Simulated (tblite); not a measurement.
# Run report: C8H10O3Si, geometry relaxation (part 1 of 2)

- system: C8H10O3Si
- method: GFN2-xTB geometry optimisation, gas phase (tblite 0.8.0)

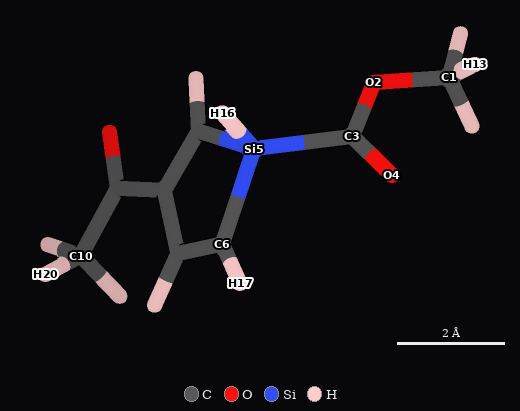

Figure 1. The starting structure (stick view, seen at a tilt; atoms are numbered from 1 in the order of the input).

Input:
```
{"job": {"xc": "GFN2-xTB", "basis": "xTB", "kind": "relax"}, "charge": 0, "multiplicity": 1}
C     -4.110100     0.585000     1.177000
O     -2.977000     0.631600     0.315600
C     -2.477900    -0.605500    -0.011600
O     -2.964500    -1.665000     0.332800
Si    -0.963500    -0.655300    -1.121700
C      0.389600    -1.851500    -0.561300
C      1.526600    -1.191600    -0.244700
C      1.471800     0.260700    -0.390400
C      2.600600     1.189300    -0.096900
C      3.896800     0.607000     0.379600
O      2.457800     2.406900    -0.238000
C      0.278000     0.727700    -0.832200
H     -4.955400     0.084000     0.687000
H     -4.412600     1.617000     1.389400
H     -3.879100     0.101600     2.125400
H     -1.225400    -0.816800    -2.573400
H      0.211700    -2.909800    -0.507500
H      2.414000    -1.707800     0.110900
H      3.757100     0.091900     1.332100
H      4.310900    -0.068800    -0.373900
H      4.620100     1.421800     0.535300
H      0.020300     1.767000    -1.008500
```

The first line tells a small driver script what to run in tblite; the rest is the geometry in Å.

Hardware: 1 CPU thread, shared host.

Run as:
```bash
OMP_NUM_THREADS=1 python <driver script> task.json out
```

What the program printed:
```
step      E/eV     max force
  0    -981.34691    1.716
  1    -981.44171    1.764
  2    -981.48682    0.625
  3    -981.50801    0.479
  4    -981.54062    0.454
  5    -981.55728    0.414
  6    -981.57591    0.376
  7    -981.58500    0.326
  8    -981.58966    0.208
  9    -981.59307    0.214
 10    -981.59711    0.151
 11    -981.59990    0.142
 12    -981.60305    0.128
 13    -981.60560    0.145
 14    -981.60808    0.127
 15    -981.61054    0.121
 16    -981.61281    0.103
 17    -981.61444    0.089
 18    -981.61551    0.073
 19    -981.61647    0.084
 20    -981.61750    0.084
 21    -981.61844    0.085
 22    -981.61913    0.064
 23    -981.61965    0.061
 24    -981.62009    0.048
 25    -981.62050    0.048
 26    -981.62086    0.047
 27    -981.62115    0.040
 28    -981.62115    0.040
 29    -981.62129    0.032
 30    -981.62156    0.030
 31    -981.62163    0.035
 32    -981.62174    0.033
 33    -981.62189    0.029
 34    -981.62197    0.029
 35    -981.62211    0.027
 36    -981.62220    0.029
 37    -981.62228    0.025
 38    -981.62236    0.029
 39    -981.62247    0.033
 40    -981.62259    0.023
 41    -981.62268    0.022
 42    -981.62276    0.022
 43    -981.62285    0.027
 44    -981.62294    0.026
 45    -981.62304    0.022
 46    -981.62313    0.023
 47    -981.62322    0.020
 48    -981.62333    0.025
 49    -981.62347    0.033
 50    -981.62366    0.040
 51    -981.62386    0.033
 52    -981.62403    0.031
 53    -981.62419    0.030
 54    -981.62437    0.034
 55    -981.62459    0.043
 56    -981.62480    0.034
 57    -981.62496    0.030
 58    -981.62507    0.025
 59    -981.62515    0.026
 60    -981.62522    0.023
 61    -981.62529    0.017
 62    -981.62536    0.018
 63    -981.62544    0.021
 64    -981.62552    0.027
 65    -981.62562    0.022
 66    -981.62571    0.022
 67    -981.62579    0.018
 68    -981.62585    0.015
 69    -981.62590    0.014
 70    -981.62594    0.014
 71    -981.62599    0.015
 72    -981.62603    0.021
 73    -981.62607    0.017
 74    -981.62611    0.011
 75    -981.62615    0.016
 76    -981.62618    0.017
 77    -981.62622    0.016
 78    -981.62627    0.018
 79    -981.62632    0.018
 80    -981.62638    0.018
 81    -981.62644    0.016
 82    -981.62648    0.012
 83    -981.62651    0.012
 84    -981.62654    0.015
 85    -981.62659    0.022
 86    -981.62666    0.025
 87    -981.62674    0.021
 88    -981.62681    0.019
 89    -981.62689    0.021
 90    -981.62696    0.022
 91    -981.62702    0.018
 92    -981.62707    0.015
 93    -981.62712    0.017
 94    -981.62719    0.026
 95    -981.62727    0.022
 96    -981.62736    0.025
 97    -981.62744    0.026
 98    -981.62751    0.028
 99    -981.62760    0.028
100    -981.62771    0.027
101    -981.62782    0.025
102    -981.62793    0.022
103    -981.62802    0.026
104    -981.62810    0.021
105    -981.62816    0.015
106    -981.62820    0.021
107    -981.62824    0.014
108    -981.62828    0.015
109    -981.62834    0.015
110    -981.62838    0.018
111    -981.62843    0.018
112    -981.62847    0.019
113    -981.62852    0.020
114    -981.62858    0.023
115    -981.62863    0.021
116    -981.62870    0.025
117    -981.62879    0.027
118    -981.62891    0.025
119    -981.62906    0.033
120    -981.62923    0.049
121    -981.62942    0.035
122    -981.62963    0.060
123    -981.62995    0.044
124    -981.63035    0.060
125    -981.63075    0.059
126    -981.63114    0.040
127    -981.63130    0.128
128    -981.63128    0.112
129    -981.63177    0.030
130    -981.63191    0.037
131    -981.63221    0.075
132    -981.63250    0.051
133    -981.63288    0.060
134    -981.63324    0.055
135    -981.63329    0.150
136    -981.63378    0.041
137    -981.63410    0.047
138    -981.63519    0.054
139    -981.63562    0.055
140    -981.63630    0.039
141    -981.63673    0.086
142    -981.63678    0.192
143    -981.63730    0.056
144    -981.63753    0.072
145    -981.63785    0.064
146    -981.63852    0.071
147    -981.63888    0.063
148    -981.63945    0.049
149    -981.63985    0.105
150    -981.64029    0.043
151    -981.64063    0.033
152    -981.64119    0.041
153    -981.64143    0.038
154    -981.64195    0.049
155    -981.64230    0.043
156    -981.64260    0.076
157    -981.64284    0.031
158    -981.64305    0.033
159    -981.64329    0.066
160    -981.64342    0.072
161    -981.64371    0.073
162    -981.64403    0.065
163    -981.64453    0.052
164    -981.64514    0.060
165    -981.64576    0.051
166    -981.64625    0.059
167    -981.64593    0.274
168    -981.64701    0.097
169    -981.64742    0.060
170    -981.64791    0.048
171    -981.64867    0.078
172    -981.64916    0.059
173    -981.65014    0.135
174    -981.65129    0.108
175    -981.65162    0.274
176    -981.65266    0.101
177    -981.65307    0.039
178    -981.65350    0.059
179    -981.65369    0.059
180    -981.65392    0.045
181    -981.65422    0.049
182    -981.65448    0.036
183    -981.65463    0.035
184    -981.65474    0.024
185    -981.65484    0.043
186    -981.65492    0.020
187    -981.65501    0.026
188    -981.65512    0.036
189    -981.65525    0.042
190    -981.65541    0.039
191    -981.65554    0.027
192    -981.65566    0.029
193    -981.65578    0.035
194    -981.65592    0.036
195    -981.65603    0.021
196    -981.65610    0.044
197    -981.65614    0.019
198    -981.65617    0.025
199    -981.65625    0.033
200    -981.65631    0.034
201    -981.65637    0.031
202    -981.65641    0.031
203    -981.65646    0.026
204    -981.65652    0.026
205    -981.65658    0.022
206    -981.65664    0.020
207    -981.65670    0.017
208    -981.65676    0.017
209    -981.65685    0.023
210    -981.65695    0.032
211    -981.65705    0.028
212    -981.65709    0.077
213    -981.65719    0.025
214    -981.65726    0.025
215    -981.65744    0.026
216    -981.65753    0.026
217    -981.65764    0.034
218    -981.65775    0.018
219    -981.65784    0.025
220    -981.65792    0.026
221    -981.65798    0.017
222    -981.65804    0.014
223    -981.65809    0.013
224    -981.65812    0.011
225    -981.65814    0.009
226    -981.65816    0.009
227    -981.65817    0.008
228    -981.65817    0.007
229    -981.65818    0.010
230    -981.65820    0.011
231    -981.65821    0.008
232    -981.65822    0.007
233    -981.65823    0.007
234    -981.65824    0.008
235    -981.65825    0.006
236    -981.65826    0.007
237    -981.65826    0.007
238    -981.65827    0.011
239    -981.65828    0.011
240    -981.65829    0.007
241    -981.65829    0.004
242    -981.65830    0.007
243    -981.65831    0.009
244    -981.65831    0.008
245    -981.65832    0.008
246    -981.65833    0.007
247    -981.65833    0.007
248    -981.65835    0.008
249    -981.65836    0.007
250    -981.65837    0.007
251    -981.65838    0.010
252    -981.65839    0.010
253    -981.65840    0.008
254    -981.65841    0.008
255    -981.65842    0.008
256    -981.65843    0.006
257    -981.65844    0.008
258    -981.65845    0.011
259    -981.65846    0.011
260    -981.65847    0.009
261    -981.65848    0.008
262    -981.65849    0.006
263    -981.65850    0.007
264    -981.65851    0.008
265    -981.65852    0.008
266    -981.65853    0.007
267    -981.65853    0.007
268    -981.65854    0.007
269    -981.65856    0.010
270    -981.65858    0.010
271    -981.65860    0.013
272    -981.65862    0.012
273    -981.65866    0.023
274    -981.65869    0.018
275    -981.65873    0.015
276    -981.65876    0.013
277    -981.65879    0.013
278    -981.65883    0.015
279    -981.65887    0.019
280    -981.65892    0.017
281    -981.65898    0.022
282    -981.65903    0.019
283    -981.65909    0.020
284    -981.65912    0.027
285    -981.65918    0.016
286    -981.65922    0.019
287    -981.65925    0.015
288    -981.65929    0.016
289    -981.65933    0.023
290    -981.65937    0.015
291    -981.65940    0.009
292    -981.65941    0.010
293    -981.65943    0.011
294    -981.65944    0.011
295    -981.65946    0.011
296    -981.65948    0.012
297    -981.65950    0.017
298    -981.65951    0.009
299    -981.65952    0.011
300    -981.65954    0.010
301    -981.65955    0.008
302    -981.65956    0.009
303    -981.65957    0.007
304    -981.65958    0.006
305    -981.65958    0.011
306    -981.65959    0.009
307    -981.65960    0.007
308    -981.65960    0.004
309    -981.65960    0.004
310    -981.65961    0.005
311    -981.65961    0.004
312    -981.65961    0.007
313    -981.65962    0.007
314    -981.65962    0.005
315    -981.65962    0.006
316    -981.65963    0.004
317    -981.65963    0.005
318    -981.65963    0.005
319    -981.65964    0.004
```

Trajectory as extended XYZ (Å, eV, eV/Å), 10 of the 12 frames kept, from step=0 to step=319:
```
22
Properties=species:S:1:pos:R:3:forces:R:3 step=0 energy=-981.34691
C    -4.1101    0.5850    1.1770   -0.4120   0.5820  -0.0630
O    -2.9770    0.6316    0.3156    0.2670  -1.6950   0.0230
C    -2.4779   -0.6055   -0.0116   -0.9850   0.1820   0.4440
O    -2.9645   -1.6650    0.3328   -0.0810   0.9840   0.1000
Si   -0.9635   -0.6553   -1.1217    1.2460   0.1950  -0.7900
C     0.3896   -1.8515   -0.5613    0.0230   0.3140   0.1770
C     1.5266   -1.1916   -0.2447   -0.5860  -0.7830  -0.0720
C     1.4718    0.2607   -0.3904   -0.1690   0.5060  -0.1560
C     2.6006    1.1893   -0.0969   -0.6010   1.4150  -0.2620
C     3.8968    0.6070    0.3796    0.4850   0.2250   0.0530
O     2.4578    2.4069   -0.2380    0.2020  -1.5420   0.1710
C     0.2780    0.7277   -0.8322   -0.2590   0.4020  -0.0180
H    -4.9554    0.0840    0.6870    0.2550  -0.1010   0.0970
H    -4.4126    1.6170    1.3894    0.2270  -0.1020  -0.1640
H    -3.8791    0.1016    2.1254    0.0870  -0.2110  -0.0910
H    -1.2254   -0.8168   -2.5734   -0.1920   0.0250   0.3820
H     0.2117   -2.9098   -0.5075    0.4790  -0.1320   0.1370
H     2.4140   -1.7078    0.1109   -0.1260   0.2360  -0.1090
H     3.7571    0.0919    1.3321   -0.0090  -0.0920  -0.2210
H     4.3109   -0.0688   -0.3739   -0.1620  -0.0360   0.2220
H     4.6201    1.4218    0.5353   -0.2630  -0.2320  -0.0470
H     0.0203    1.7670   -1.0085    0.5730  -0.1410   0.1870
22
Properties=species:S:1:pos:R:3:forces:R:3 step=29 energy=-981.62129
C    -4.0756    0.5911    1.1508    0.0120   0.0080   0.0030
O    -2.9067    0.5107    0.3389    0.0150   0.0020  -0.0160
C    -2.4882   -0.7083    0.0073    0.0170  -0.0100   0.0110
O    -3.0447   -1.7223    0.3447   -0.0080   0.0030  -0.0030
Si   -0.9359   -0.6441   -1.1266    0.0060  -0.0120   0.0030
C     0.4073   -1.8364   -0.5548    0.0100  -0.0020  -0.0070
C     1.5107   -1.1475   -0.2364    0.0010   0.0010   0.0020
C     1.4396    0.3081   -0.3906   -0.0140  -0.0030  -0.0030
C     2.5745    1.2207   -0.1011   -0.0080  -0.0160   0.0000
C     3.8594    0.5813    0.3684   -0.0010   0.0060  -0.0010
O     2.4705    2.4195   -0.2396    0.0080  -0.0050   0.0050
C     0.2508    0.7855   -0.8213   -0.0170   0.0020   0.0030
H    -4.9124    0.0909    0.6594    0.0100   0.0080  -0.0090
H    -4.2807    1.6492    1.2842   -0.0170   0.0130   0.0070
H    -3.8938    0.1084    2.1124   -0.0080  -0.0010   0.0180
H    -1.3832   -0.7798   -2.5137    0.0230  -0.0070   0.0030
H     0.3566   -2.9081   -0.4646    0.0030   0.0010  -0.0140
H     2.4141   -1.6148    0.1234    0.0050   0.0040   0.0030
H     3.6868    0.0395    1.2963   -0.0050  -0.0140  -0.0150
H     4.2252   -0.1154   -0.3834   -0.0200  -0.0130   0.0100
H     4.6097    1.3491    0.5382   -0.0130   0.0290  -0.0050
H     0.1059    1.8421   -0.9668    0.0020   0.0050   0.0060
```

The GFN2-xTB geometry optimisation behind this (22 atoms in its input) took 3.4 s (wall time) on one thread of Arm Neoverse V1. The machine was shared, so the time is rough.
